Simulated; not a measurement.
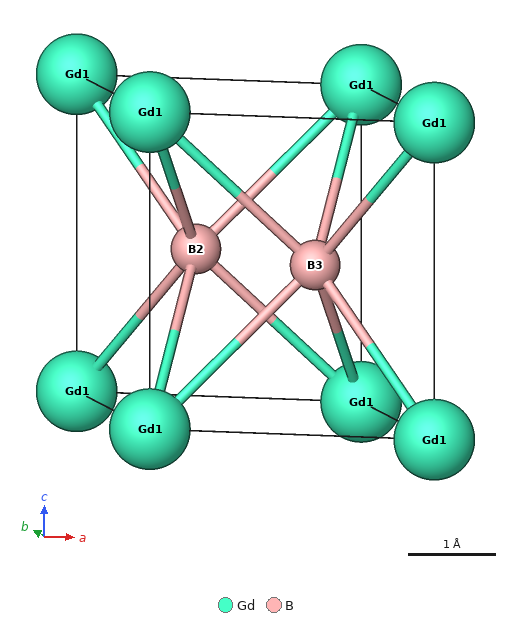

Fig. 1: The input geometry (ball-and-stick view of the cell of the calculation, seen slightly off an axis; atoms are numbered from 1 in the order of the input). An atom can appear more than once, as a periodic image.

**Single-point calculation, with input and output: GdB2 (part 1 of 2)**

GdB2 (P6/mmm, 3 atoms in the cell), computed with DFT PBE+U, spin-orbit coupling, plane waves, PAW, Ueff = 5 eV on Gd f.

It belongs to a series of runs on one base structure; here: spin-orbit coupling, moments along [0, 1, 0]. Figures and captions count atoms from 1; the log counts them from 0 in places.

## Input
```yaml
crystal:
  lattice:
    - [3.4184504799, 0.0, 0.0]
    - [-1.7092252399, 2.9604649572, 0.0]
    - [0.0, 0.0, 3.7013684946]
  atoms:
    - { symbol: Gd, position: [0.0, 0.0, 0.0], spin: 7.71, spin_axis: [0.0, 1.0, 0.0] }
    - { symbol: B, position: [0.3333333333, 0.6666666667, 0.5] }
    - { symbol: B, position: [0.6666666667, 0.3333333333, 0.5] }
basis:
  ecutwfc: 420
  ecutrho_ratio: 4
kpoints:
  mp_grid: { grid: [10, 10, 8] }
hamiltonian:
  xc: pbe
  hubbard: { sites: [{ species: Gd, l: f, u_eff: 5.0 }] }
scf:
  occupations: { method: gaussian, width: 0.05 }
  lower_state_search: "off"
  convergence: { dr2_threshold: 1.0e-09 }
output:
  forces: true
  stress: true
  eigenvalues: true
  populations: true
  hubbard: { sites: [{ species: Gd, l: f }] }
magnetization:
  noncollinear: true
  spin_orbit: true
checkpoint:
  read: start.run
  write: ck
  compress: false
  write_wavefunctions: false
  write_every: 100000
```

Run as:
```bash
dft run input.yaml --threads 4 --pin off --max-ram 9216MiB --backend cpu --events-out ev --progress --plain --runs-dir out
```

## Output
```
Warning: output.stress: scf.convergence.dr2_threshold = 1e-9 eV is looser than the 3e-10 eV advised for a printed stress (1e-10 eV for each atom of the cell: 3). What an SCF threshold leaves in a stress goes as its square root, and in the free energy as the threshold itself, and one threshold admits the most on a small cell: of the crystals measured, under no hybrid functional and no lock of the moments, on runs that ended without the residual-converged pass, on stresses that held no estimate of that error, the worst erred by over 100 MPa in a component at 1e-7 eV an atom and by under 5 at 1e-10. Set scf.convergence.dr2_threshold to 3e-10 eV or tighter. The threshold is an SCF's pass mark: one that does not reach it within its budget of iterations ends unconverged, or closes short of it on a stop that the run arms, and scf.convergence.dr2_threshold's page says what that costs each kind of run
Warning: checkpoint.read: spin treatment differs: saved collinear, current noncollinear; the saved charge density seeds this run and the saved magnetisation is carried along the axis that this deck's starting moments share; the saved density holds an absolute magnetisation of 7.3e0 μB; saved orbitals are not carried; the saved PAW projector densities are carried along that axis; the saved DFT+U occupations are carried along that axis
Gd: projections on atomic orbitals take those of the free atom [Kr 4d10] 4f7 5s2 5p6 5d1 6s2, of charge +0.00 (hamiltonian.pseudopotentials.projection_atoms); the dataset's partial waves leave at most 3.2e-4 of an orbital's norm unspanned inside its sphere
B: projections on atomic orbitals take those of the free atom [He] 2s2 2p1, of charge +0.00 (hamiltonian.pseudopotentials.projection_atoms); the dataset's partial waves leave at most 9.2e-14 of an orbital's norm unspanned inside its sphere
band count auto-derived: 38, from the close of a first SCF at 32 (N_el = 24.0; filled up to band 24; 32 by the electrons, moments and atoms)
Engine: dft, aarch64-unknown-linux-gnu
Pseudopotentials: kind: paw_fr
Pseudopotential: Gd, paw_fr, valence charge 18, recommended cutoff 420 eV (normal), Gd.paw#standard-fr
Pseudopotential: B, paw_fr, valence charge 3, recommended cutoff 420 eV (normal), B.paw#standard-fr
Functional definition: PBE
  parameter kappa = 0.804
  parameter beta = 0.06672455060314922
  exchange = pbe_x(kappa = kappa, mu = beta*pi^2/3)
  correlation = pbe_c(beta = beta)
Crystal: 3 atoms, lattice volume = 37.459 Å³
Basis set: ecut = 420 eV, 733 PW (Γ), exchange–correlation on 48×48×50 points (8 copies of the dense FFT grid, shifted against one another)
Bands: 32, of which v1, the nominal top of the filled ones, is band 24 counted from 1 (23 counted from 0)
Symmetry: 4 space group operations + 4 with time reversal
Magnetic group: BNS 65.486 (UNI 584), of the structure as read, at distance tolerance 3.3e-5 Å
k-points: 155 of 800 (time reversal used)
Projection manifold: j_resolved (fully-relativistic pseudo-atomic orbitals)
Non-local potential: Gd, projectors of the file, l = 0: 3, l = 1: 4, l = 2: 4, l = 3: 6
Non-local potential: B, projectors of the file, l = 0: 2, l = 1: 4, l = 2: 2
PAW form: soft (Blöchl's): semilocal exchange-correlation on the pseudo side does not see the compensation charge
PAW one-centre angular grid: Gd, 590 points (default); XC on 64 Gauss nodes
PAW one-centre angular grid: B, 110 points (default); XC on 64 Gauss nodes
Initial density: read from a saved state, or passed on in memory by an earlier SCF of this step, an earlier step, the calling program or the single point that the run made first
Starting moments: Σ|m| = 7.71 μB on 1 of 3 sites; this step starts from the density that it was given
Initial wavefunctions: pseudopotential atomic-orbital guess
Functional: x = pbe(κ = 0.804, μ = 0.2195149727645171), c = pbe(β = 0.06672455060314922)
iter 1 solved again at ethr=5.54e-6 eV; its pass at ethr=3.10e-3 eV (dr2=1.33e-3 eV) is discarded
SCF iter   1: F=—  HF=-9655.221807 eV  |F-HF|=—  |Δ(HF+E_count)|=         —  Δρ=5.11e-3  dr2=1.36e-3  dr2_m=7.19e-4  ethr=5.54e-6  |M|=7.19e0 ∫|m|=7.29e0 μB  |m|>n=0.0e0 m-floor=0.0e0 τ_xc=5.5e-16 mc-row=0.0e0  β_m=0.30  ⟨swp⟩=2.8  Hψ=36121  notcnv=0
preconditioner: auto → none  [metal: Δε(μ)=0.007 eV  Ē_g=12.418 eV  σ=0.050 eV  W_gap=0.08  n_scr=8 (ndim 8)  ℏωp=28.5 eV  f_vac=0.000  D(μ)=1.54/eV (n_scr^D=20)]
SCF iter   2: F=—  HF=-9655.237138 eV  |F-HF|=—  |Δ(HF+E_count)|=   1.53e-2  Δρ=3.63e-3  dr2=7.63e-4  dr2_m=7.24e-4  ethr=5.54e-6  |M|=7.19e0 ∫|m|=7.28e0 μB  |m|>n=0.0e0 m-floor=0.0e0 τ_xc=1.2e-4 mc-row=0.0e0  β_m=0.51  ⟨swp⟩=3.9  Hψ=11734  notcnv=0  defer=1
SCF iter   3: F=—  HF=-9655.272909 eV  |F-HF|=—  |Δ(HF+E_count)|=   3.58e-2  Δρ=2.34e-3  dr2=2.75e-3  dr2_m=7.26e-5  ethr=3.18e-6  |M|=7.17e0 ∫|m|=7.27e0 μB  |m|>n=0.0e0 m-floor=0.0e0 τ_xc=4.2e-4 mc-row=0.0e0  β_m=0.53  ⟨swp⟩=3.7  Hψ=13817  notcnv=0  defer=7
SCF iter   4: F=—  HF=-9655.278182 eV  |F-HF|=—  |Δ(HF+E_count)|=   5.27e-3  Δρ=1.28e-3  dr2=1.41e-4  dr2_m=1.56e-4  ethr=3.18e-6  |M|=7.16e0 ∫|m|=7.25e0 μB  |m|>n=0.0e0 m-floor=0.0e0 τ_xc=5.7e-4 mc-row=0.0e0  β_m=0.71  ⟨swp⟩=3.8  Hψ=13578  notcnv=0  defer=15
SCF iter   5: F=—  HF=-9655.278312 eV  |F-HF|=—  |Δ(HF+E_count)|=   1.30e-4  Δρ=3.38e-4  dr2=4.74e-5  dr2_m=1.13e-5  ethr=5.88e-7  |M|=7.15e0 ∫|m|=7.25e0 μB  |m|>n=0.0e0 m-floor=0.0e0 τ_xc=5.5e-4 mc-row=0.0e0  β_m=0.72  ⟨swp⟩=2.3  Hψ=9357  notcnv=0  defer=18
SCF iter   6: F=—  HF=-9655.278309 eV  |F-HF|=—  |Δ(HF+E_count)|=   2.90e-6  Δρ=1.24e-4  dr2=6.58e-6  dr2_m=3.50e-6  ethr=1.98e-7  |M|=7.15e0 ∫|m|=7.25e0 μB  |m|>n=0.0e0 m-floor=0.0e0 τ_xc=5.4e-4 mc-row=0.0e0  β_m=0.76  ⟨swp⟩=3.5  Hψ=9212  notcnv=0  defer=18
SCF iter   7: F=—  HF=-9655.278316 eV  |F-HF|=—  |Δ(HF+E_count)|=   7.00e-6  Δρ=9.28e-5  dr2=1.20e-7  dr2_m=1.49e-6  ethr=2.74e-8  |M|=7.15e0 ∫|m|=7.25e0 μB  |m|>n=0.0e0 m-floor=0.0e0 τ_xc=5.4e-4 mc-row=0.0e0  β_m=0.88  ⟨swp⟩=2.6  Hψ=7354  notcnv=0  defer=18
SCF iter   8: F=—  HF=-9655.278324 eV  |F-HF|=—  |Δ(HF+E_count)|=   8.10e-6  Δρ=2.33e-5  dr2=6.24e-8  dr2_m=9.29e-8  ethr=4.99e-10  |M|=7.15e0 ∫|m|=7.25e0 μB  |m|>n=0.0e0 m-floor=0.0e0 τ_xc=5.6e-4 mc-row=0.0e0  β_m=0.91  ⟨swp⟩=4.7  Hψ=12337  notcnv=0  defer=19
SCF iter   9: F=—  HF=-9655.278325 eV  |F-HF|=—  |Δ(HF+E_count)|=   4.44e-7  Δρ=3.78e-6  dr2=6.26e-9  dr2_m=1.32e-9  ethr=2.60e-10  |M|=7.15e0 ∫|m|=7.25e0 μB  |m|>n=0.0e0 m-floor=0.0e0 τ_xc=5.7e-4 mc-row=0.0e0  β_m=0.82  ⟨swp⟩=3.9  Hψ=9771  notcnv=0  defer=19
SCF iter  10: F=-9655.278325 eV  HF=-9655.278325 eV  |F-HF|=2.29e-10  |Δ(HF+E_count)|=   2.99e-9  Δρ=1.06e-6  dr2=1.08e-10  dr2_m=1.02e-10  ethr=4.17e-12  |M|=7.15e0 ∫|m|=7.25e0 μB  |m|>n=0.0e0 m-floor=0.0e0 τ_xc=5.7e-4 mc-row=0.0e0  ⟨swp⟩=10.0  Hψ=30480  notcnv=0
SCF 1, on 32 bands, converged in 10 iterations: F = -9655.278325 eV; the run's SCF on all bands comes behind
  greatest PAW one-centre occupation: 0.988 electrons in one spin orbital (limit 2), on the Gd atom at site 0 (counted from 0), in its partial waves of l = 0
The result of the SCF on 32 bands, without a stress, told ahead of the SCF on all bands, whose result is the run's:
SCF converged after 10 iterations
Magnetization: |M| = 7.1539 μB,  M = (+0.0000, +7.1539, -0.0000) μB
Absolute magnetization: 7.2492 μB (∫|m|, with the PAW one-centre terms)
  site 0: m = (+0.0000, +6.9596, -0.0000) μB, |m| = 6.9596 μB  (R = 1.12 Å)
  site 1: m = (-0.0000, -0.0182, -0.0000) μB, |m| = 0.0182 μB  (R = 0.81 Å)
  site 2: m = (-0.0000, -0.0182, -0.0000) μB, |m| = 0.0182 μB  (R = 0.81 Å)
Free energy (F): -9655.278325 eV
Harris-Foulkes:  -9655.278325 eV  (|F-HF|=2.29e-10)
Internal energy: -9655.276413 eV  (E = F + TS)
E sigma→0 (E₀):  -9655.277369 eV
Entropy (-TS):   -0.001912 eV (-0.637 meV/atom)
Fermi energy:    14.154109 eV
--- Per-component energies (eV) ---
  E_band       = 57.971715
  E_kinetic    = 504.338505
  E_local      = -1913.877881  (includes V_loc(G=0)·N_el)
  E_nonlocal   = 303.597273
  E_hartree    = 809.630204
  E_xc         = -300.421638
  E_vxc        = -333.168560  (∫ρ·V_xc dr)
  E_hubbard    = 0.112763  (on-site DFT+U / exact-exchange correction)
  E_vhub       = -17.307776  (the Hubbard potential's part of the band-sum identity)
  E_paw        = -6612.561824  (= ΣΔE_a)
  E_vpaw       = -104.870780  (= ΣTr[D̂ρ^β])
  E_aug_tail   = -0.000005  (compensation charges beyond the density's cutoff)
  E_ewald      = -2446.093810
  E_smearing   = -0.001912  (= −TS)
  E_closure    = -0.000000  (closes the sum)
  Σ components = -9655.278325   (vs F -9655.278325, Δ=0.00e0)
--- Hubbard shell moments (per corrected site; Tr N, ν in electrons; μ in μ_B) ---
  shell 0: Tr N=7.0133  μ_S=(+0.0000, +6.9087, +0.0000)  μ_L=(+0.0000, +0.0222, -0.0000)  μ=(+0.0000, +6.9310, -0.0000)  ν=0.2133 along (+0.000, +1.000, -0.000)
--- Forces (eV/Å), atoms counted from 1 ---
  atom   1  Gd     0.00000000     0.00000000     0.00000000
  atom   2  B     -0.00000000    -0.00021802     0.00000000
  atom   3  B      0.00000000     0.00021802     0.00000000
  max |Σ_I F_I| component: 4.34e-19 eV/Å
--- Band table (eV; the first three rows and the last of 155) ---
  k-point 0: bands = ["-29.6082", "-26.5548", "-9.4203", "-8.5941", "-5.6346", "-4.5270", "-3.7157", "-3.4209", "3.6003", "3.7735", "7.9502", "8.0315", "8.2039", "8.2055", "8.4597", "8.4943", "8.6188", "12.8232", "12.8233", "13.0092", "13.0093", "13.3352", "13.7040", "13.7781", "14.1419", "17.0352", "17.8849", "17.9418", "18.3120", "18.4506", "18.4565", "18.8150"]
  k-point 1: bands = ["-29.6054", "-26.5510", "-9.4439", "-8.6043", "-5.6806", "-4.5807", "-3.7163", "-3.4617", "3.8471", "4.0539", "7.9485", "8.0292", "8.1962", "8.2073", "8.4589", "8.4910", "8.6174", "12.2398", "12.6145", "12.9755", "12.9756", "13.1142", "13.1142", "14.8287", "15.1873", "17.0778", "17.7313", "17.7702", "18.1641", "18.1650", "18.3340", "18.4071"]
```

Cost: the PBE+U single point with spin-orbit coupling behind this (3 atoms in its input) took 50 s (wall time) on 4 threads of Arm Neoverse V1, with a peak memory of 1.1 GiB. The host was shared, and the program was a development build.
